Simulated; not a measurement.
```yaml
atoms:
  - { symbol: O, position_ang: [-1.8268, 0.0850, 0.1154] }
  - { symbol: Al, position_ang: [-0.2144, -0.3216, -0.1792] }
  - { symbol: S, position_ang: [1.2173, -0.9551, 1.3380] }
  - { symbol: S, position_ang: [0.4155, -0.1848, -2.2470] }
  - { symbol: H, position_ang: [-2.3378, 0.1433, 0.9353] }
  - { symbol: H, position_ang: [0.2892, -0.9052, 2.3382] }
  - { symbol: H, position_ang: [1.6703, -0.6246, -1.9325] }
```

Computed with an electronic-structure code, RKS LDA/def2-SVP.

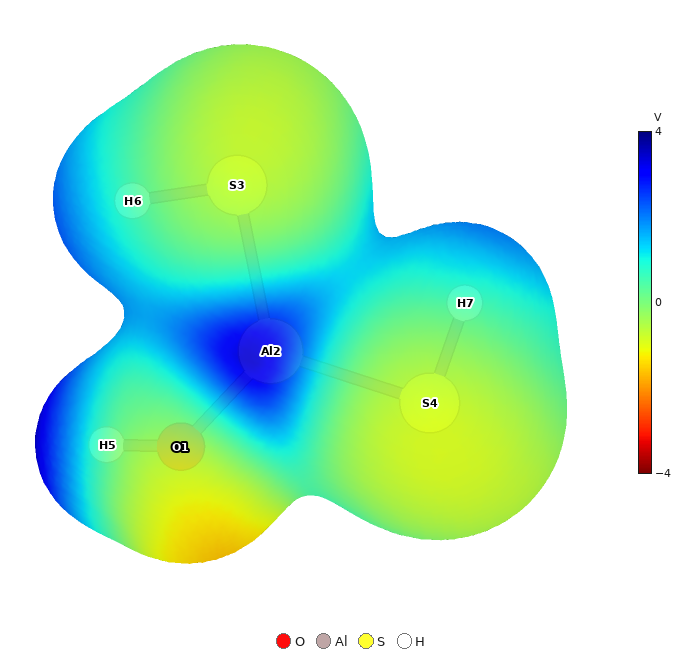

AlH3OS2 (SMILES [OH][Al]([SH])[SH]). The molecular electrostatic potential painted on the density surface at 0.004 e/bohr³, seen across its widest extent; the colour scale runs from red (negative) to blue (positive).

### Which sites attract a positive test charge, and which a negative one?

A positive charge is drawn to the negative regions and a negative charge to the positive ones. The most negative region (about −1.6 V, or −37 kcal/mol for a unit charge) lies over O1, the most positive (about +3.4 V, or +78 kcal/mol for a unit charge) over H5. O1 is a likely acceptor of a hydrogen bond.

The LDA/def2-SVP relaxation behind this (7 atoms in its input) took 25 s of wall time on one thread of Arm Neoverse V2. The command was `dft run input.yaml --threads 1 --pin off --max-ram 2048MiB --backend cpu --events-out ev --progress --plain --runs-dir out`. The host was shared, and the program was a development build.
